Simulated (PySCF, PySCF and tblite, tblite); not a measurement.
**C₄H₂N₂O₂S₂: a path driven as rotation about a bond, and NMR exchange**

How fast is rotation about a bond in C₄H₂N₂O₂S₂ (`O=COC(=S)c1ncsn1`), and when do the exchanging lines merge?

Programs: PySCF 2.14.0 with density-fitted response routines of our own, and tblite 0.8.0. All values are computed, except where a source is named. Atoms count from 0 throughout.

## 1. The molecule as given

12 atoms, charge 0, multiplicity 1; geometry from: force field or distance geometry start.

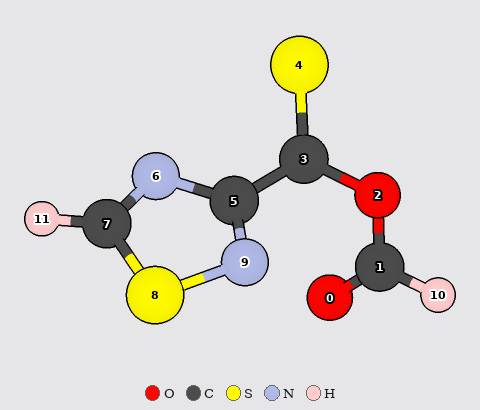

The starting geometry (oxygen red, carbon dark grey, sulfur yellow, nitrogen light blue, hydrogen pink), atoms numbered.

## 2. GFN2-xTB relaxation, start minimum

The job: settings as JSON, then the geometry in Å.

```
{"job": {"xc": "GFN2-xTB", "basis": "xTB", "kind": "relax"}, "charge": 0, "multiplicity": 1}
O      1.847000    -1.045000    -1.155600
C      2.326000    -0.468100    -0.203900
O      1.934500     0.690300     0.366700
C      0.712800     1.144000    -0.076100
S      0.598400     2.722800    -0.545700
C     -0.478300     0.287100     0.071400
N     -1.668700     0.547600    -0.622900
C     -2.544900    -0.371500    -0.297600
S     -1.937400    -1.504000     0.832400
N     -0.458300    -0.757100     0.927200
H      3.225300    -0.827900     0.335900
H     -3.555100    -0.418900    -0.708900
```

Started as:

```console
> OMP_NUM_THREADS=1 python ens_run.py task.json out
```

The driver reads the study from task.json and runs its stages one after another.

Log:

```text
step      E/eV     max force
  0    -816.66070    2.294
  1    -816.84325    2.075
  2    -816.88681    1.485
  3    -816.91657    0.461
  4    -816.92748    0.309
  5    -816.93641    0.358
  6    -816.94072    0.213
  7    -816.94396    0.137
  8    -816.94664    0.153
  9    -816.94795    0.113
 10    -816.94857    0.089
 11    -816.94918    0.097
 12    -816.95024    0.149
 13    -816.95204    0.183
 14    -816.95477    0.189
 15    -816.95819    0.189
 16    -816.96208    0.272
 17    -816.96557    0.206
 18    -816.96733    0.125
 19    -816.96835    0.075
 20    -816.96877    0.049
 21    -816.96900    0.045
 22    -816.96914    0.035
 23    -816.96924    0.027
 24    -816.96931    0.026
 25    -816.96937    0.025
 26    -816.96943    0.028
 27    -816.96948    0.018
 28    -816.96953    0.021
 29    -816.96959    0.023
 30    -816.96968    0.032
 31    -816.96977    0.028
 32    -816.96984    0.024
 33    -816.96988    0.018
 34    -816.96991    0.016
 35    -816.96994    0.013
 36    -816.96996    0.013
 37    -816.96997    0.011
 38    -816.96998    0.009
 39    -816.96999    0.009
 40    -816.97000    0.007
 41    -816.97000    0.007
 42    -816.97001    0.008
 43    -816.97002    0.011
 44    -816.97003    0.008
 45    -816.97003    0.006
 46    -816.97004    0.005
 47    -816.97004    0.004
 48    -816.97004    0.004
 49    -816.97004    0.006
 50    -816.97005    0.007
 51    -816.97005    0.009
 52    -816.97006    0.011
 53    -816.97008    0.013
 54    -816.97010    0.011
 55    -816.97011    0.009
 56    -816.97012    0.006
 57    -816.97012    0.004
 58    -816.97012    0.003
```

Relaxing gained 0.309 eV and moved the atoms by 0.12 Å on average (rms).

## 3. Relaxed scan, rotation

The job: settings as JSON, then the geometry in Å.

```
{"job": {"xc": "GFN2-xTB", "basis": "xTB", "coordinate": [["t", [0, 1, 2, 3], 0.5], ["t", [10, 1, 2, 3], 0.5]], "kind": "drive"}, "charge": 0, "multiplicity": 1}
O      1.769797    -1.212180    -0.960454
C      2.304400    -0.517269    -0.158509
O      1.887524     0.684403     0.272235
C      0.660273     1.181486    -0.081980
S      0.538143     2.737191    -0.519436
C     -0.477361     0.298245     0.036584
N     -1.657049     0.589305    -0.559204
C     -2.511899    -0.328023    -0.289643
S     -1.839531    -1.561571     0.738261
N     -0.420025    -0.802575     0.761797
H      3.267422    -0.727650     0.330933
H     -3.520495    -0.342047    -0.647658
```

Log:

```text
point  coordinate     E/eV
  0    -68.900     -816.94795
  1    -54.100     -816.89490
  2    -39.000     -816.83128
  3    -23.900     -816.78162
  4     -8.700     -816.75089
  5      6.500     -816.74520
  6     21.600     -816.75042
  7     36.600     -816.76984
  8     51.600     -816.78411
  9     66.600     -816.80016
 10     81.400     -816.80164
 11     96.200     -816.78741
```

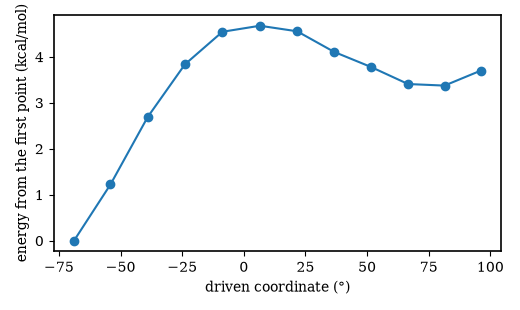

Energy along the scan.

## 4. Nudged elastic band, leg 1

Changed since step 3:

```diff
@@ -1,2 +1,2 @@
-{"job": {"xc": "GFN2-xTB", "basis": "xTB", "coordinate": [["t", [0, 1, 2, 3], 0.5], ["t", [10, 1, 2, 3], 0.5]], "kind": "drive"}, "charge": 0, "multiplicity": 1}
+{"job": {"xc": "GFN2-xTB", "basis": "xTB", "kind": "neb"}, "charge": 0, "multiplicity": 1}
 O      1.769797    -1.212180    -0.960454
```

Log:

```text
image   E - E0 / eV
  0       0.0000
  1       0.0563
  2       0.1717
  3       0.2259
  4       0.2051
  5       0.1776
  6       0.1644
```

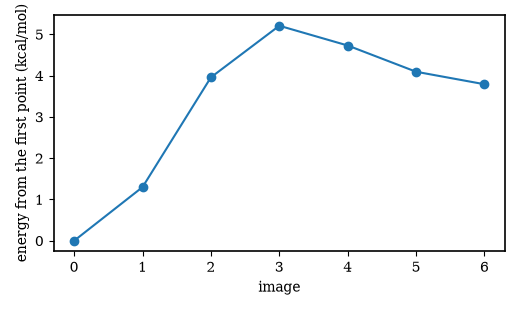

Energy along the band.

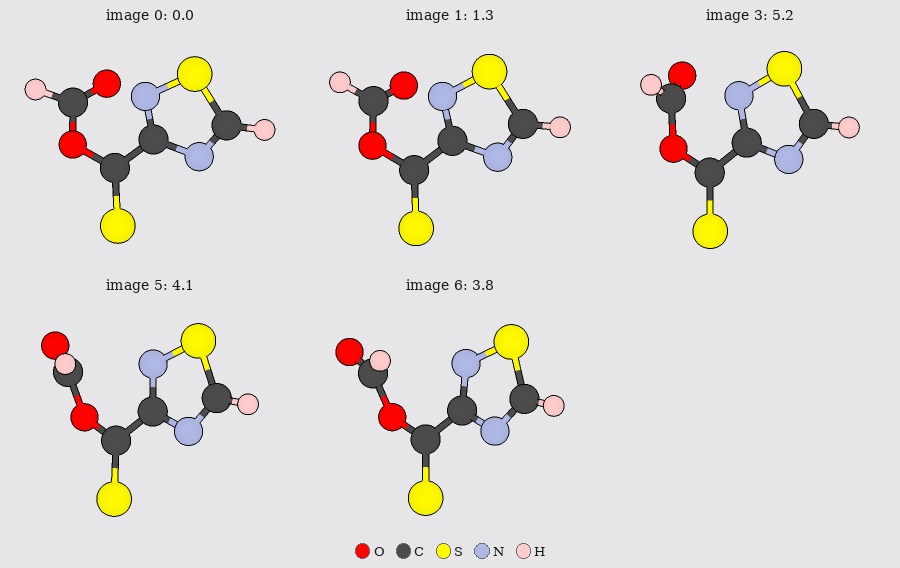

Images along the band, with energies in kcal/mol.

## 5. Saddle search, leg 1

The job: settings as JSON, then the geometry in Å.

```
{"job": {"xc": "GFN2-xTB", "basis": "xTB", "kind": "saddle"}, "charge": 0, "multiplicity": 1}
O      2.345797    -1.349777    -0.874000
C      2.107482    -0.608974     0.018129
O      1.903272     0.753467    -0.170153
C      0.682742     1.306080    -0.194632
S      0.492733     2.908154    -0.367020
C     -0.420948     0.383155    -0.025967
N     -1.717943     0.707568    -0.187658
C     -2.447208    -0.329290     0.021968
S     -1.503892    -1.729698     0.434906
N     -0.143745    -0.862847     0.305303
H      2.217138    -0.838622     1.090159
H     -3.515429    -0.339216    -0.051036
```

Log:

```text
step      E/eV     max force
  0    -816.74422   0.0206
  1    -816.74531   0.0591
  2    -816.74527   0.0079
  3    -816.74538   0.0073
  4    -816.74538   0.0000
lowest wavenumbers (cm-1): -64.7 71.7 96.6 149.4 185.1 263.1
```

Point group C1; 1 imaginary mode, 65i cm⁻¹, carried by O0, O2, N6. Steps downhill from it reached both ends.

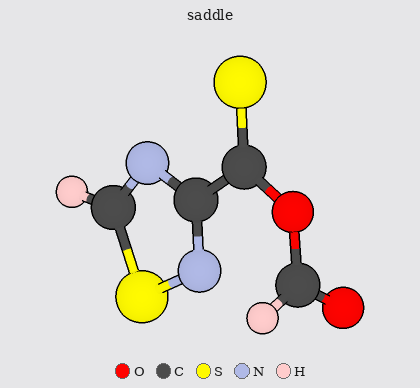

The saddle point.

## 6. Shieldings, start: BP86/pcSseg-1

The job: settings as JSON, then the geometry in Å.

```
{"job": {"kind": "nmr", "xc": "BP86", "basis": "pcSseg-1", "pop": false}, "charge": 0, "multiplicity": 1}
O      1.769797    -1.212180    -0.960454
C      2.304400    -0.517269    -0.158509
O      1.887524     0.684403     0.272235
C      0.660273     1.181486    -0.081980
S      0.538143     2.737191    -0.519436
C     -0.477361     0.298245     0.036584
N     -1.657049     0.589305    -0.559204
C     -2.511899    -0.328023    -0.289643
S     -1.839531    -1.561571     0.738261
N     -0.420025    -0.802575     0.761797
H      3.267422    -0.727650     0.330933
H     -3.520495    -0.342047    -0.647658
```

Log:

```text
coarse grid: 13128 points
cycle   1  E = -1209.6382559532  dE =  2.104e+00  |g| = 1.023e+00  |ddm| = 3.880e+00
cycle   2  E = -1207.0188003877  dE =  2.619e+00  |g| = 2.919e+00  |ddm| = 3.273e+00
cycle   3  E = -1209.4982890464  dE = -2.479e+00  |g| = 1.128e+00  |ddm| = 3.015e+00
cycle   4  E = -1209.8245674133  dE = -3.263e-01  |g| = 2.699e-01  |ddm| = 1.189e+00
cycle   5  E = -1209.7920789493  dE =  3.249e-02  |g| = 4.257e-01  |ddm| = 6.173e-01
cycle   6  E = -1209.8400658499  dE = -4.799e-02  |g| = 1.311e-01  |ddm| = 5.083e-01
cycle   7  E = -1209.8432838968  dE = -3.218e-03  |g| = 5.452e-02  |ddm| = 1.420e-01
cycle   8  E = -1209.8439103790  dE = -6.265e-04  |g| = 2.152e-02  |ddm| = 6.940e-02
cycle   9  E = -1209.8439722944  dE = -6.192e-05  |g| = 1.406e-02  |ddm| = 3.246e-02
cycle  10  E = -1209.8440204189  dE = -4.812e-05  |g| = 3.796e-03  |ddm| = 1.698e-02
cycle  11  E = -1209.8440245913  dE = -4.172e-06  |g| = 1.234e-03  |ddm| = 5.186e-03
final grid: 123472 points
cycle  12  E = -1209.9579234434  dE = -3.368e-05  |g| = 1.042e-02  |ddm| = 3.167e-02
cycle  13  E = -1209.9578215947  dE =  1.018e-04  |g| = 2.411e-02  |ddm| = 2.521e-02
cycle  14  E = -1209.9579388212  dE = -1.172e-04  |g| = 4.446e-03  |ddm| = 2.127e-02
cycle  15  E = -1209.9579433330  dE = -4.512e-06  |g| = 8.972e-04  |ddm| = 4.340e-03
cycle  16  E = -1209.9579434820  dE = -1.490e-07  |g| = 4.231e-04  |ddm| = 1.076e-03
cycle  17  E = -1209.9579435007  dE = -1.869e-08  |g| = 1.572e-04  |ddm| = 6.114e-04
cycle  18  E = -1209.9579435341  dE = -3.341e-08  |g| = 6.379e-05  |ddm| = 2.064e-04
cycle  19  E = -1209.9579435350  dE = -9.379e-10  |g| = 1.812e-05  |ddm| = 6.781e-05
converged SCF energy = -1209.9579435350

GIAO shielding tensors (ppm)
atom      isotropic    diamagn.    paramagn.     s11        s22        s33       span
  0 O     -129.116     403.306    -532.422   -405.977   -237.677    256.305    662.282
  1 C       24.270     245.981    -221.711    -87.612     62.730     97.693    185.305
  2 O      -27.611     400.232    -427.843   -186.168    -14.126    117.460    303.628
  3 C      -19.526     252.277    -271.803   -189.069     58.630     71.861    260.930
  4 S     -411.981    1055.792   -1467.773  -1610.516   -217.922    592.496   2203.012
  5 C       14.345     256.555    -242.210    -44.004     34.242     52.797     96.801
  6 N      -82.911     330.072    -412.983   -345.075   -117.476    213.817    558.892
  7 C       10.135     260.996    -250.861    -75.170      8.078     97.497    172.667
  8 S       37.288    1057.567   -1020.278   -182.754    113.796    180.823    363.577
  9 N      -60.995     329.697    -390.693   -326.590    -75.908    219.512    546.102
 10 H       23.404      25.680      -2.277     19.527     23.171     27.513      7.987
 11 H       22.696      30.185      -7.489     20.367     20.862     26.859      6.492
```

Wall time 36 s (1 thread of Arm Neoverse V2, shared host); peak memory 0.72 GiB.

This run: HOMO -5.91 eV, LUMO -4.06 eV; dipole 2.95 D.

(Continued in part 2 of 2.)
